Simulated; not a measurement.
# Calculations on CH$_{4}$BO

### Relaxation

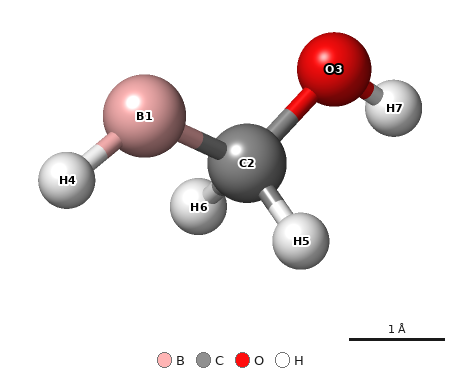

CH₄BO (multiplicity 2), before the relaxation. A ball-and-stick model, seen from a free direction.

The run was meant to prepare an end point of a later path (torsion) calculation, from a guessed geometry; whether the relaxed structure still is that end point isn't judged here.

Level of theory: UKS PBE-D4/def2-mTZVP.

Input
```yaml
crystal:
  periodic: [false, false, false]
  atoms:
    - { symbol: B, position_ang: [-1.34959, -0.26255, -0.39602] }
    - { symbol: C, position_ang: [0.10492, 0.0771, 0.02884] }
    - { symbol: O, position_ang: [0.94376, -1.03847, 0.32719] }
    - { symbol: H, position_ang: [-2.1544, 0.5288, -0.67079] }
    - { symbol: H, position_ang: [0.57267, 0.67432, -0.77531] }
    - { symbol: H, position_ang: [0.06368, 0.74237, 0.91079] }
    - { symbol: H, position_ang: [1.81897, -0.72157, 0.57529] }
magnetization:
  spin_polarized: true
  initial_magnetization: 1
basis:
  gaussian: { orbitals: def2-mTZVP }
hamiltonian:
  xc: pbe
  dispersion: d4
relax:
  f_tol: 0.015
  max_steps: 40
```

Run as
```bash
dft run input.yaml --threads 1 --pin off --max-ram 2048MiB --backend cpu --events-out ev --progress --plain --runs-dir out
```

**Where does the relaxation end?**

The largest moves after the best rigid fit, 0.031 Å, are those of B1, O3 and H5. By element the largest moves are H 0.031 Å, O 0.030 Å, B 0.030 Å, C 0.021 Å. Among the contacts that change: B1–H4 1.162 → 1.199 Å, B1–C2 1.553 → 1.535 Å, O3–H7 0.963 → 0.976 Å, C2–H5 1.105 → 1.118 Å. Bond angles that change, for instance: O3–C2–H5 109.0° → 111.9°, B1–C2–H5 108.4° → 106.1°. After 3 geometry steps the energy has fallen by 4.93 kJ/mol. Largest force component: 1.1 eV/Å at the start, 0.013 eV/Å at the end.

The structure at the end:

```xyz
7

B    -1.3211   -0.2576   -0.3876
C     0.1200    0.0630    0.0337
O     0.9496   -1.0682    0.3293
H    -2.1696    0.5387   -0.6754
H     0.5498    0.6929   -0.7834
H     0.0413    0.7607    0.9032
H     1.8300   -0.7296    0.5802
```

### Relaxation

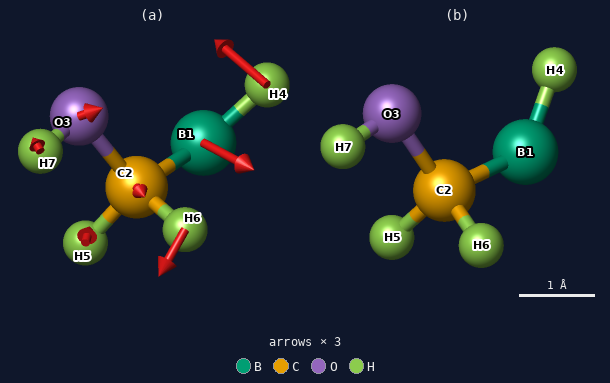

The structure of CH$_{4}$BO (multiplicity 2) before (left) and after (right) a relaxation, at one scale. The red arrows give the displacements, magnified 3 times.

The picture is a ball-and-stick view, seen from a free direction.

The run was meant to prepare an end point of a later path (torsion) calculation, from a guessed geometry; whether the relaxed structure still is that end point isn't judged here.

Computed with UKS PBE-D4/def2-mTZVP. Settings: collinear spin; force threshold 0.015 eV/Å; at most 40 steps.

Q: What changed between the two?

A: After 7 accepted moves (9 points after the start) the energy has fallen by 27.9 kJ/mol. The largest force component goes from 1 to 0.011 eV/Å. The line search rejected the trial steps at points 2, 5 of the run, counted from 0. H4 moves most after the best rigid fit: 0.39 Å. Largest moves by element: H 0.39 Å, B 0.34 Å, O 0.12 Å, C 0.08 Å. Some distances before and after: B1–H4 1.162 → 1.197 Å, B1–C2 1.553 → 1.537 Å, C2–O3 1.427 → 1.443 Å, O3–H7 0.963 → 0.977 Å. Among the angles between lasting bonds that change: C2–B1–H4 124.4° → 132.8°, O3–C2–H5 109.0° → 111.7°, H5–C2–H6 105.7° → 103.7°. Among other motions, groups turn about B1–C2 by about 60°. The run took 31 s on 1 thread of AMD EPYC 7R43 64-Core Processor (Zen 3) (shared host), peak memory 0.15 GiB.

### Path

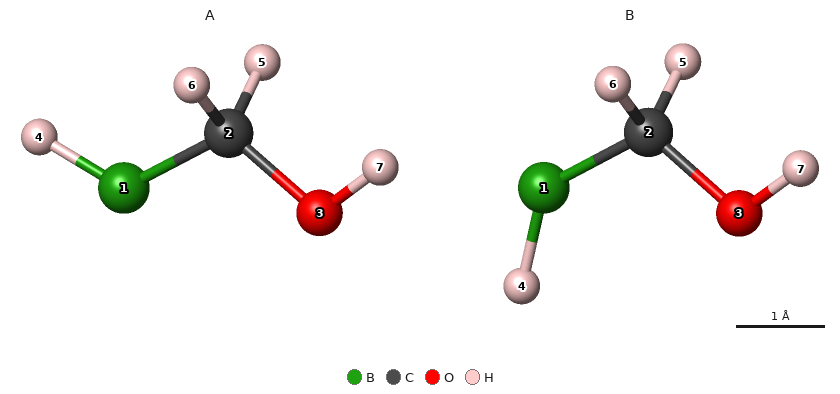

The two relaxed end points of a path for CH4BO (multiplicity 2). The picture is a ball-and-stick view, seen at a tilt.

These are results of UKS PBE-D4/def2-mTZVP, not measurements.

Input
```yaml
crystal:
  periodic: [false, false, false]
  atoms:
    - { symbol: B, position_ang: [-1.321087, -0.257605, -0.38759] }
    - { symbol: C, position_ang: [0.119978, 0.063032, 0.033667] }
    - { symbol: O, position_ang: [0.949608, -1.068161, 0.32926] }
    - { symbol: H, position_ang: [-2.169576, 0.538716, -0.675432] }
    - { symbol: H, position_ang: [0.549782, 0.692902, -0.783371] }
    - { symbol: H, position_ang: [0.041338, 0.760718, 0.903232] }
    - { symbol: H, position_ang: [1.829968, -0.729603, 0.580224] }
magnetization:
  spin_polarized: true
  initial_magnetization: 1
basis:
  gaussian: { orbitals: def2-mTZVP }
hamiltonian:
  xc: pbe
  dispersion: d4
neb:
  order_check: false
  images: 5
  f_tol: 0.05
  max_iterations: 60
  initial_path: idpp
  final_atoms:
    - { symbol: B, position_ang: [-1.30100533, 0.40365025, -0.40565591] }
    - { symbol: C, position_ang: [0.16630975, 0.29615934, 0.03977557] }
    - { symbol: O, position_ang: [0.64671516, -1.04978434, 0.237547] }
    - { symbol: H, position_ang: [-2.14376758, -0.41460584, -0.63335811] }
    - { symbol: H, position_ang: [0.77632953, 0.84489715, -0.71547511] }
    - { symbol: H, position_ang: [0.27350381, 0.91169728, 0.96311192] }
    - { symbol: H, position_ang: [1.58192566, -0.99201484, 0.51404463] }
```

Run as
```bash
dft run input.yaml --threads 1 --pin off --max-ram 2048MiB --backend cpu --events-out ev --progress --plain --runs-dir out
```

Q: What barrier does the band find between them, and by what path?

A: Forward barrier 6.4 kcal/mol, backward barrier 6.1 kcal/mol, with image 3 at the top; the reaction energy is +0.3 kcal/mol. The motion is an in-plane inversion: the angle C2–B1–H4 opens from 126° to 176° on the way and closes on the other side (133° at the end). No bond forms or breaks between the ends. Bond angles that change up to the highest image, for instance: C2–B1–H4 126.3° → 176.4°. The band is converged.

Energies of the converged images:

```tsv
image	path (Å)	E (kcal/mol)
0	0.00	0.0
1	0.25	0.9
2	0.50	3.8
3	0.75	6.4
4	1.01	3.8
5	1.28	1.1
6	1.55	0.3
```

The geometry at the top of the path:

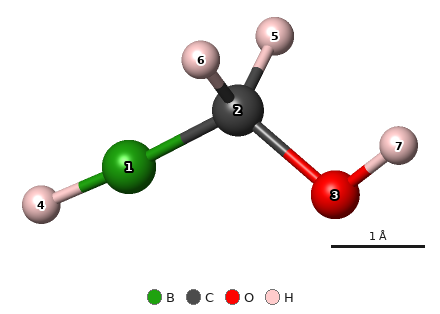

Cost: 60 s on 1 thread of AMD EPYC 7R43 64-Core Processor (Zen 3), on a shared host, peak memory 0.16 GiB.
